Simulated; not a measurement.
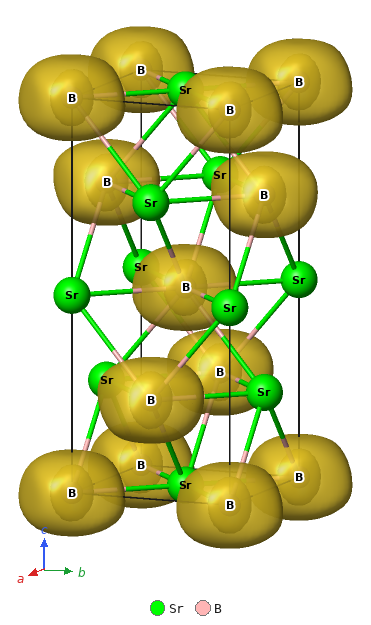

SrB. Isosurface of the electron localisation function at 0.65 (yellow), seen slightly off an axis. Only the valence region is drawn (cores and ρ < 0.01 e/Å³ removed). Sticks mark near contacts.

Space group I4₁/amd; a structure generated by program, which may or may not match a known phase.

All numbers below come from DFT PBE, scalar-relativistic, plane waves, PAW.

In a PAW calculation such maps are meaningful between the atoms, not at the nuclei.

**Describe the localisation domains.**

The surface consists of four regions wrapped around B (the valence shell of each), counted in one cell of 8 atoms. Any copies at cell faces, edges or corners count once.

Values along some short contacts:
Sr–B (2.97 Å): the ELF peaks at about 0.85 in the valence shell of B, 0.9 Å from its nucleus, and drops to about 0.10 between the two atoms. Sr–B (3.22 Å): the ELF peaks at about 0.80 in the valence shell of B, 0.8 Å from its nucleus, and drops to about 0.10 between the two atoms.

Run time: the PBE single point behind this (4 atoms in its input) took 1.9 min of wall time on one thread of Arm Neoverse V2, with a peak memory of 1 GiB. The host was shared with other jobs. The program was a development build.
